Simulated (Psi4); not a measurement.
# M06-2X/6-31G(d) (spherical functions, sweep point 5) run of MgF2 (SMILES [F][Mg][F])

Aim: the vertical ionisation energy of MgF2 at M06-2X/6-31G* (spherical functions, sweep point 5), from 2 runs. The job is set up through a Python script.

The results are computed with Psi4 1.11.

4 further runs of the same task are left out: 4 set aside as unsound or not needed.

## Step 1: The structure to begin with

MgF2: 3 atoms, total charge 0, spin state singlet. SMILES: `[F][Mg][F]`. The coordinates come from a PBE0-D4/def2-TZVP relaxation.

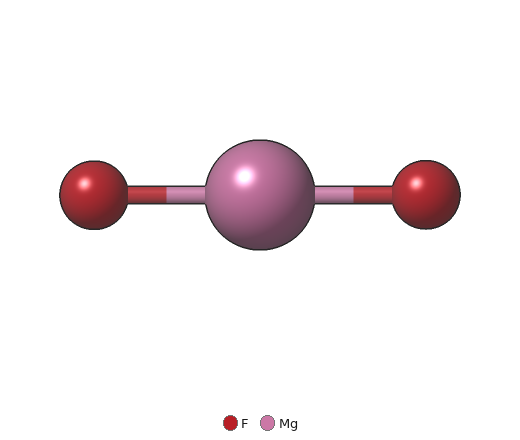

The structure, seen from a chosen angle (fluorine red, magnesium pink).

## Step 2: The energy at M06-2X/6-31G(d) (spherical functions, sweep point 5)

run.py reads:

```python
import psi4

psi4.set_memory('1600 MB')
psi4.set_num_threads(1)
psi4.core.set_output_file('run.log', False)

m = psi4.geometry("""
0 1
F     -1.414800     0.734800    -0.700800
Mg    -0.003600    -0.021600    -0.004400
F      1.407500    -0.778000     0.691900
units angstrom
symmetry c1
""")

psi4.set_options({
    'basis': '6-31G*',
    'puream': True,
    'scf_type': 'pk',
    'dft_radial_points': 75,
    'dft_spherical_points': 302,
})

e, wfn = psi4.energy('m06-2x', return_wfn=True)
print(f'm06-2x energy: {e:.10f} Eh')
```

Launch:

```bash
$ python run.py
```

run.log:

```text
[...]
  Running in c1 symmetry.
[...]
  Nuclear repulsion =   77.741575511207913
[...]
  Multiplicity = 1
[...]
  Nalpha       = 15
  Nbeta        = 15
[...]
    Number of basis functions: 46
[...]
   @RKS iter   1:  -399.59699165660970   -8.55841e-01   1.50768e-02 DIIS/ADIIS
[...]
   @RKS iter   7:  -399.77182917824609   -1.57589e-08   8.69698e-07 DIIS
[...]
    Orbital Energies [Eh]
    ---------------------
    Doubly Occupied:
       1A    -47.572896     2A    -25.161447     3A    -25.161379
       4A     -3.349984     5A     -2.042762     6A     -2.042762
       7A     -2.037575     8A     -1.211091     9A     -1.205352
      10A     -0.468474    11A     -0.448654    12A     -0.434202
      13A     -0.434202    14A     -0.431536    15A     -0.431536
[...]
  @RKS Final Energy:  -399.77182917824609
   => Energetics <=
    Nuclear Repulsion Energy =             77.7415755112079125
    One-Electron Energy =                -715.3876221730683937
    Two-Electron Energy =                 255.7802257407380466
    DFT Exchange-Correlation Energy =     -17.9060082571236485
    Empirical Dispersion Energy =           0.0000000000000000
    VV10 Nonlocal Energy =                  0.0000000000000000
    Total Energy =                       -399.7718291782460938
[...]
 Multipole Moments:
 ------------------------------------------------------------------------------------
     Multipole            Electronic (a.u.)      Nuclear  (a.u.)        Total (a.u.)
 ------------------------------------------------------------------------------------
 L = 1.  Multiply by 2.5417464519 to convert [e a0] to [Debye]
 Dipole X            :          0.0000452            0.0000175            0.0000626
 Dipole Y            :          0.0000541            0.0000209            0.0000750
 Dipole Z            :          0.0000859            0.0000446            0.0001305
 Magnitude           :                                                    0.0001630
[...]
```

Standard output:

```text
m06-2x energy: -399.7718291782 Eh
```

Run time: 2.8 s. Hardware: 1 thread of Intel Xeon Platinum 8488C (Sapphire Rapids), shared host; peak memory 0.39 GiB.

## Step 3: The doublet cation at the same level

f2mg.py reads:

```python
import psi4

psi4.set_memory('1600 MB')
psi4.set_num_threads(1)
psi4.core.set_output_file('psi4.out', False)

geom = psi4.geometry("""
1 2
F     -1.414800     0.734800    -0.700800
Mg    -0.003600    -0.021600    -0.004400
F      1.407500    -0.778000     0.691900
units angstrom
symmetry c1
""")

options = {'reference': 'uks', 'puream': True, 'scf_type': 'pk', 'dft_radial_points': 75, 'dft_spherical_points': 302, 'maxiter': 150}
psi4.set_options(options)

energy_value, wavefunction = psi4.energy('m06-2x/6-31G*', return_wfn=True)
print(f'm06-2x/6-31G* energy: {energy_value:.10f} Eh')
```

Launch:

```bash
$ python f2mg.py
```

psi4.out:

```text
[...]
  Running in c1 symmetry.
[...]
  Nuclear repulsion =   77.741575511207913
[...]
  Multiplicity = 2
[...]
  Nalpha       = 15
  Nbeta        = 14
[...]
    Number of basis functions: 46
[...]
   @UKS iter   1:  -399.25249565481403   -5.11345e-01   6.11635e-03 DIIS/ADIIS
[...]
   @UKS iter  10:  -399.28627249160633   -8.04556e-09   8.20395e-07 DIIS
[...]
   @S^2 Observed:                7.609540017E-01
[...]
    Orbital Energies [Eh]
    ---------------------
    Alpha Occupied:
       1A    -47.888755     2A    -25.544387     3A    -25.544260
       4A     -3.660872     5A     -2.352346     6A     -2.352207
       7A     -2.352008     8A     -1.586159     9A     -1.580487
      10A     -0.827614    11A     -0.827166    12A     -0.821583
      13A     -0.805965    14A     -0.788233    15A     -0.787613
    Alpha Virtual:
      16A     -0.278095    17A     -0.200603    18A     -0.188576
      19A     -0.108627    20A     -0.037252    21A     -0.013003
      22A     -0.010273    23A      0.052311    24A      0.052953
      25A      0.142120    26A      0.142587    27A      0.154025
[...]
  @UKS Final Energy:  -399.28627249160633
   => Energetics <=
    Nuclear Repulsion Energy =             77.7415755112079125
    One-Electron Energy =                -705.2547867895626723
    Two-Electron Energy =                 245.9246455801706190
    DFT Exchange-Correlation Energy =     -17.6977067934221957
    Empirical Dispersion Energy =           0.0000000000000000
    VV10 Nonlocal Energy =                  0.0000000000000000
    Total Energy =                       -399.2862724916063826
[...]
 Multipole Moments:
 ------------------------------------------------------------------------------------
     Multipole            Electronic (a.u.)      Nuclear  (a.u.)        Total (a.u.)
 ------------------------------------------------------------------------------------
 L = 1.  Multiply by 2.5417464519 to convert [e a0] to [Debye]
 Dipole X            :          0.0000382            0.0000175            0.0000557
 Dipole Y            :          0.0000459            0.0000209            0.0000668
 Dipole Z            :         -0.0007086            0.0000446           -0.0006640
 Magnitude           :                                                    0.0006696
[...]
```

The script printed:

```text
m06-2x/6-31G* energy: -399.2862724916 Eh
```

Run time: 3.9 s. Hardware: 1 thread of Intel Xeon Platinum 8488C (Sapphire Rapids), shared host; peak memory 0.39 GiB.

## Step 4: Results

Level: M06-2X/6-31G* (spherical functions, sweep point 5).

```
                                          quantity          value
                        singlet MgF2: total energy  -399.77183 Eh
                       singlet MgF2: dipole moment         0.00 D
                         singlet MgF2: HOMO energy      -11.74 eV
                         singlet MgF2: LUMO energy       -0.93 eV
                       singlet MgF2: HOMO–LUMO gap       10.82 eV
                      doublet cation: total energy  -399.28627 Eh
doublet cation: HOMO energy (highest over α and β)      -17.24 eV
 doublet cation: LUMO energy (lowest over α and β)      -14.91 eV
                              doublet cation: ⟨S²⟩          0.761
vertical ionisation energy (to the doublet cation)      13.213 eV
```

Removing an electron at fixed nuclei costs 13.21 eV (1275 kJ/mol). −ε(HOMO) before ionisation, 11.74 eV, is 1.47 eV below this ionisation energy.
